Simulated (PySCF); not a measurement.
NMR shielding calculation, with input and output: C3H7B

C3H7B, SMILES BCC=C, computed with GIAO mPW1PW91/pcSseg-1 NMR shielding, non-relativistic, gas phase (PySCF 2.14.0).

The geometry comes from this level: GFN2-xTB. It belongs to a series of runs on one base structure; here: mPW1PW91/pcSseg-1; grid level 1. Figures and captions count atoms from 1; the log counts them from 0 in places.

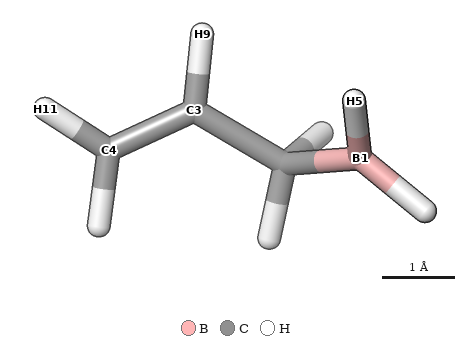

*The input geometry (stick view, seen at a tilt; atoms are numbered from 1 in the order of the input).*

Bond lengths as drawn: B–C 1.57 Å, B–H 1.17 Å, C–C 1.32 to 1.49 Å and C–H 1.08 to 1.10 Å.

Key numbers:

| quantity | value |
| --- | --- |
| outcome | converged |
| total energy | −143.273964 hartree |
| HOMO | −7.27 eV |
| LUMO | −1.38 eV |
| dipole moment | 0.48 D |
| isotropic shielding, B | 11.7 ppm |
| isotropic shielding, C | 38.8 to 141.7 ppm |
| isotropic shielding, H | 23.9 to 29.6 ppm |
| hardware | 1 CPU thread, shared host |
| wall time | 3.8 s |
| peak memory | 0.57 GiB |

Notes:

Settings chosen away from the usual ones: mPW1PW91/pcSseg-1; grid level 1.

Input file:
```
{"job": {"kind": "nmr", "xc": "mPW1PW91", "basis": "pcSseg-1", "pop": true, "grid": 1}, "charge": 0, "multiplicity": 1}
B     -1.731746     0.504217     0.255572
C     -0.563355    -0.307840    -0.410736
C      0.717045    -0.363467     0.357285
C      1.873449     0.097531    -0.081718
H     -1.692278     0.802789     1.384784
H     -2.668537     0.778349    -0.387933
H     -0.366540     0.026842    -1.432380
H     -0.952519    -1.330753    -0.507835
H      0.647043    -0.801685     1.344606
H      1.971887     0.542274    -1.059303
H      2.770975     0.054414     0.511695
```

The first line tells a small driver script what to run in PySCF; the rest is the geometry in Å.

Launch command:
```bash
OMP_NUM_THREADS=1 python <driver script> task.json out
```

What the program printed:
```
final grid: 38024 points
cycle   1  E = -143.2417323946  dE =  2.101e-01  |g| = 3.356e-01  |ddm| = 2.733e+00
cycle   2  E = -143.2442070319  dE = -2.475e-03  |g| = 3.329e-01  |ddm| = 5.787e-01
cycle   3  E = -143.2738558452  dE = -2.965e-02  |g| = 1.901e-02  |ddm| = 2.984e-01
cycle   4  E = -143.2739469883  dE = -9.114e-05  |g| = 7.479e-03  |ddm| = 2.808e-02
cycle   5  E = -143.2739635056  dE = -1.652e-05  |g| = 1.700e-03  |ddm| = 9.031e-03
cycle   6  E = -143.2739641027  dE = -5.971e-07  |g| = 8.487e-04  |ddm| = 2.031e-03
cycle   7  E = -143.2739642763  dE = -1.737e-07  |g| = 1.511e-04  |ddm| = 6.760e-04
cycle   8  E = -143.2739642822  dE = -5.895e-09  |g| = 4.348e-05  |ddm| = 1.681e-04
cycle   9  E = -143.2739642827  dE = -4.856e-10  |g| = 1.043e-05  |ddm| = 4.926e-05
converged SCF energy = -143.2739642827

GIAO shielding tensors (ppm)
atom      isotropic    diamagn.    paramagn.     s11        s22        s33       span
  0 B       11.677     191.457    -179.781    -63.826    -29.930    128.786    192.612
  1 C      141.748     250.816    -109.067    115.998    147.484    161.763     45.764
  2 C       38.758     256.526    -217.768    -82.162     43.262    155.172    237.334
  3 C       67.549     254.164    -186.615    -42.534     89.416    155.766    198.300
  4 H       23.954      29.637      -5.682     15.859     27.708     28.296     12.438
  5 H       23.850      29.479      -5.629     16.391     26.995     28.164     11.774
  6 H       28.798      31.595      -2.797     25.226     29.467     31.701      6.475
  7 H       29.623      29.873      -0.251     24.740     29.243     34.885     10.145
  8 H       25.169      32.076      -6.907     23.467     24.811     27.228      3.762
  9 H       26.586      31.647      -5.062     23.820     26.074     29.862      6.043
 10 H       26.629      29.814      -3.185     23.935     25.771     30.180      6.245
```

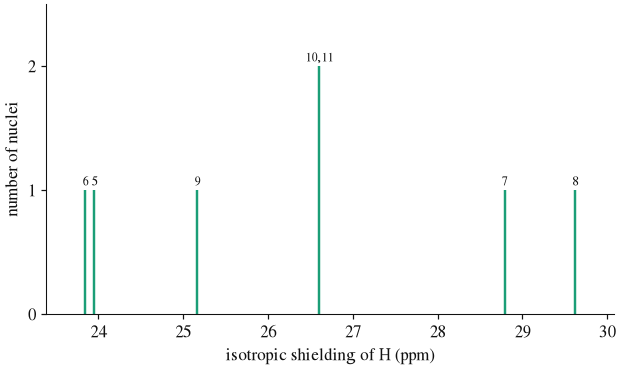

*Isotropic shieldings of the hydrogen nuclei in this fixed geometry, labelled by atom number; shielding grows to the right, so chemical shift grows to the left.*

The least shielded is H6 (23.9 ppm), the most shielded H8 (29.6 ppm).

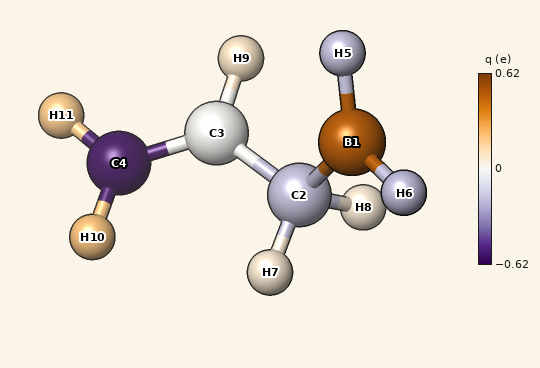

*ESP-fitted charges, as the colour of each atom (ball-and-stick view, seen at a tilt; atoms are numbered from 1 in the order of the input).*

By element: B +0.49, C −0.59 to 0.00 and H −0.19 to +0.22 e.

Hardware: one thread of Arm Neoverse V2. The machine was shared with other jobs.
